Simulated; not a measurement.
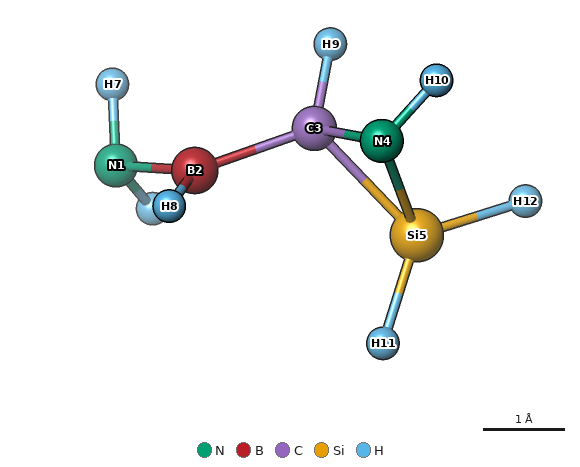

This is the input geometry for a relaxation of CH7BN2Si (coarse preliminary run). A ball-and-stick model, seen at a tilt.

The start comes from a force field.

These are results of an electronic-structure code, RKS PBE-D4/def2-SVP, not measurements.

Input
```yaml
crystal:
  periodic: [false, false, false]
  atoms:
    - {symbol: N, position_ang: [-1.956100, -1.007500, 0.828900]}
    - {symbol: B, position_ang: [-0.532900, -1.052800, 0.456100]}
    - {symbol: C, position_ang: [0.319800, 0.271400, 0.356400]}
    - {symbol: N, position_ang: [1.770000, -0.011100, -0.038300]}
    - {symbol: Si, position_ang: [0.701600, 0.812000, -1.354800]}
    - {symbol: H, position_ang: [-2.456300, -0.315900, 0.116100]}
    - {symbol: H, position_ang: [-2.041600, -0.487200, 1.750200]}
    - {symbol: H, position_ang: [-0.007200, -2.088600, 0.229000]}
    - {symbol: H, position_ang: [0.290300, 1.054600, 1.214300]}
    - {symbol: H, position_ang: [2.330100, 0.709500, 0.390300]}
    - {symbol: H, position_ang: [0.428100, -0.132400, -2.406200]}
    - {symbol: H, position_ang: [1.231200, 2.192800, -1.508000]}
basis:
  gaussian: {orbitals: def2-SVP}
hamiltonian: {xc: pbe, dispersion: d4}
relax: {f_tol: 0.03, max_steps: 200}
```

Run as
```bash
dft run in.yaml --threads 4 --pin off --events-out ev --progress --plain --max-ram 10444MiB
```

### Where does the relaxation end?

After 14 accepted moves (15 points after the start) the energy has fallen by 42.2 kcal/mol. The largest force component goes from 2.2 to 0.024 eV/Å. The line search rejected the trial step at point 10 of the run, counted from 0. H6 moves most after the best rigid fit: 1.47 Å. By element the largest moves are H 1.47 Å, Si 0.28 Å, N 0.28 Å, B 0.19 Å, C 0.06 Å. Some distances before and after: N4–Si5 1.885 → 1.761 Å, N1–H6 1.112 → 1.019 Å, N1–B2 1.472 → 1.406 Å, Si5–H11 1.439 → 1.493 Å. Among the angles between lasting bonds that change: B2–N1–H6 107.0° → 122.8°, B2–N1–H7 108.2° → 123.8°, N4–Si5–H12 106.0° → 120.4°. Among other motions, torsion angles change about B2–C3 by about 20°. Cost: 18 s on 4 threads of Arm Neoverse V2 (shared host).

Step by step:

```tsv
step	E − E(0), kcal/mol	largest force component, eV/Å	note
0	0.00	2.1984	
1	-11.93	1.4171	
2	-16.04	0.7487	
3	-20.29	0.7195	
4	-24.88	1.2159	
5	-30.77	1.1634	
6	-35.76	0.6953	
7	-38.01	0.7861	
8	-40.01	0.4746	
9	-41.25	0.5021	
10	-41.07	0.7368	rejected
11	-41.88	0.0924	
12	-42.05	0.2138	
13	-42.11	0.2172	
14	-42.16	0.0552	
15	-42.17	0.0239
```

The structure at the end:

```xyz
12

N    -1.9059   -0.7771    0.9748
B    -0.6348   -0.9097    0.3885
C     0.3837    0.2683    0.3636
N     1.8108   -0.0155   -0.0311
Si    0.9792    0.8185   -1.3406
H    -2.6077   -1.5154    0.9440
H    -2.2246    0.0652    1.4563
H    -0.3614   -1.9658   -0.1576
H     0.2175    1.1359    1.0411
H     2.5031    0.4924    0.5330
H     0.7627    0.0532   -2.6043
H     1.1545    2.2948   -1.5336
```

The end point in the same view:

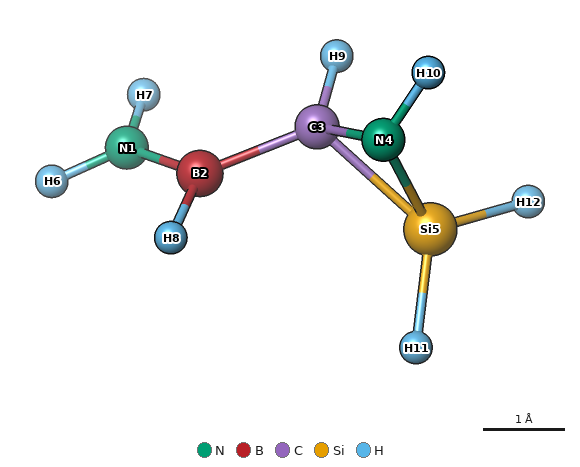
